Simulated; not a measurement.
Single-point calculation of CH5FOSn (charge −1)

The run: single-point calculation of CH5FOSn, charge −1, multiplicity 2. Method and program: B3LYP/def2-SVP, UKS, core potentials def2-SVP.

The geometry was optimised with PBE0/def2-SVP.

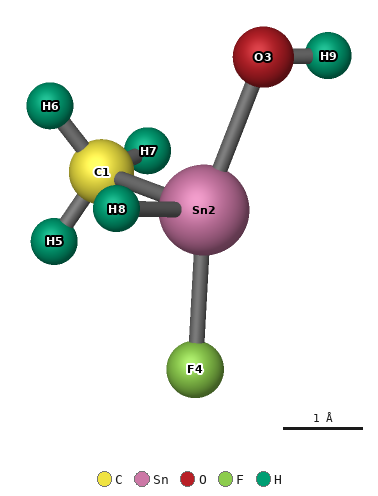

The structure as given in the input (ball-and-stick view, seen at a tilt; atoms are numbered from 1 in the order of the input). Sticks mark near contacts. Bond lengths as drawn: C–H 1.10 Å, C–Sn 2.21 Å, F–Sn 2.07 Å, H–O 0.97 Å, H–Sn 1.77 Å and O–Sn 2.14 Å.

### Input
```yaml
crystal:
  periodic: [false, false, false]
  atoms:
    - {symbol: C, position_ang: [-0.302604, 1.206802, -0.208866]}
    - {symbol: Sn, position_ang: [-0.082387, -0.987439, -0.124366]}
    - {symbol: O, position_ang: [1.734211, -1.094142, 0.996550]}
    - {symbol: F, position_ang: [-1.528149, -1.320768, -1.562649]}
    - {symbol: H, position_ang: [-1.297537, 1.433563, -0.622309]}
    - {symbol: H, position_ang: [-0.208584, 1.639114, 0.800108]}
    - {symbol: H, position_ang: [0.463325, 1.660455, -0.857960]}
    - {symbol: H, position_ang: [-1.100181, -1.428055, 1.251689]}
    - {symbol: H, position_ang: [2.410407, -1.155930, 0.310702]}
basis:
  gaussian:
    orbitals: def2-SVP
total_charge: -1
magnetization:
  spin_polarized: true
  initial_magnetization: 1
hamiltonian:
  xc: {name: B3LYP}
```

Run as:
```bash
dft run run.yaml --threads 1 --pin off --max-ram 3480MiB --events-out events.jsonl --progress --plain --runs-dir runs
```

### Log
```
Functional definition: B3LYP
  name "B3LYP"
  parameter a0 = 0.2
  parameter ax = 0.72
  parameter ac = 0.81
  exchange = (1 - a0 - ax)*slater_x + ax*b88_x + a0*exact_x
  correlation = (1 - ac)*vwn_rpa_c + ac*lyp_c
1004 factors; integrals over basis functions are off by at most 1.1e-3 eV
mean field evaluation 1: about -11706.7597 eV, gradient 3.4e1 eV
mean field evaluation 2: about -11694.9488 eV, gradient 6.1e1 eV
mean field evaluation 4: about -11711.9509 eV, gradient 2.8e0 eV
mean field evaluation 8: about -11712.1131 eV, gradient 2.9e-1 eV
mean field evaluation 16: about -11712.1135 eV, gradient 3.0e-4 eV
mean field -11712.11354291 eV, -430.4122339462 hartree, gradient 8.4e-5 eV, S^2 0.752818; 0 other end points of the search recorded, 0 dependent functions left out
reference -11712.11378674 eV, -430.4122429069 hartree; 26, 25 occupied and 67, 68 virtual orbitals, 1004 factors
Total energy: -11712.11378674 eV, -430.4122429069 hartree
```

### Results in brief

- outcome: converged
- total energy: −430.412243 hartree
- basis functions: 93
- ⟨S²⟩: 0.753
- SCF solution under orbital rotations: stable
- hardware: 1 thread of Intel Xeon (Sapphire Rapids), 32 GiB of memory available, shared host
- wall time: 4.2 s
- peak memory: 0.27 GiB
